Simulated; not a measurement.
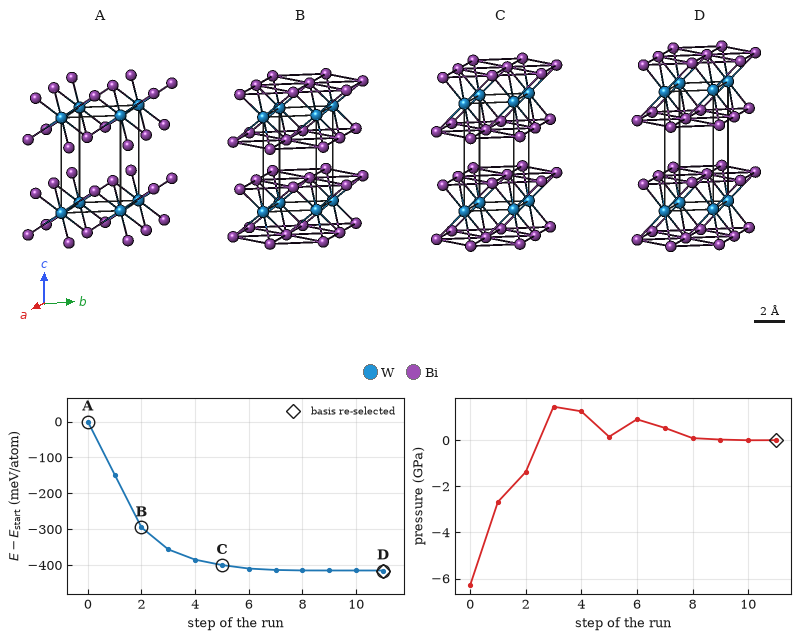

Frames of a relaxation of a crystal of Bi2W (a generated structure, set up in P-3m1), marked on the history of the run. Style: ball-and-stick. Shown: the cell of the calculation, slightly off an axis.

Level of theory: DFT, PBE, PAW with the program's default frozen-core files, scalar-relativistic; changed: scf.eigensolver.kind = "davidson", basis.ecutwfc = "51.4 Ry".

The input:
```yaml
crystal:
  lattice:
    - [4.1649823397, 0.0, 0.0]
    - [-2.0824911699, 3.6069805125, 0.0]
    - [0.0, 0.0, 6.6639717436]
  atoms:
    - { symbol: W, position: [0.0, 0.0, 0.0] }
    - { symbol: Bi, position: [0.3333333333, 0.6666666667, 0.25] }
    - { symbol: Bi, position: [0.6666666667, 0.3333333333, 0.75] }
kpoints:
  mp_grid: { grid: [9, 9, 5] }
scf:
  occupations: { method: fermi_dirac, width: 0.03 }
  eigensolver: { kind: davidson }
hamiltonian:
  xc: pbe
  pseudopotentials: { kind: paw }
output:
  forces: true
  stress: true
  write_density: true
  write_potential: true
  elf: true
  volumetric_format: npy
relax:
  f_tol: 0.005
  max_steps: 80
  cell: {}
basis:
  ecutwfc: "51.4 Ry"
```

Run as
```bash
dft run input.yaml --threads 1 --pin off --max-ram 3072MiB --backend cpu --events-out ev --progress --plain --runs-dir out
```

**What happens along the run?**

The largest moves relative to the cell, 0.031 Å, are those of Bi2 and Bi3. Bi3 goes along −c. W stays in place. The drawn cell changes as follows: a = b 4.165 → 3.420 Å (−17.9 %), c 6.664 → 8.349 Å (+25.3 %); the volume changes by −15.5 %. Some distances before and after: Bi2–Bi2 4.165 → 3.420 Å, W1–Bi2 2.925 → 2.896 Å. Bond angles that change, for instance: W1–Bi2–W1 90.8° → 72.4°, Bi2–W1–Bi3 89.2° → 107.6°, Bi2–W1–Bi2 90.8° → 72.4°. The space group stays P-3m1 (No. 164). Over 10 accepted moves (11 points after the start) the energy falls by 415 meV per atom. The largest force component goes from 0.09 to 0.00012 eV/Å. The pressure goes from −6.30 to 0.01 GPa. The SCF was repeated once at an unchanged geometry on a basis and grid sized afresh for the cell, which shifted the energy by less than 0.05 meV per atom at most. The run took 3.6 min on 1 thread of Intel(R) Xeon(R) Platinum 8488C (Sapphire Rapids), with other jobs on the host, peak memory 0.62 GiB. Energy changes below include the shifts from bases selected anew. From step 0 to 2: Bi atoms move most (0.20 Å), volume −19.0 %, energy −295 meV per atom. From step 2 to 5: Bi atoms move most (0.03 Å), volume −2.9 %, energy −105 meV per atom. From step 5 to 11: Bi atoms move most (0.18 Å), volume +7.5 %, energy −15.2 meV per atom.
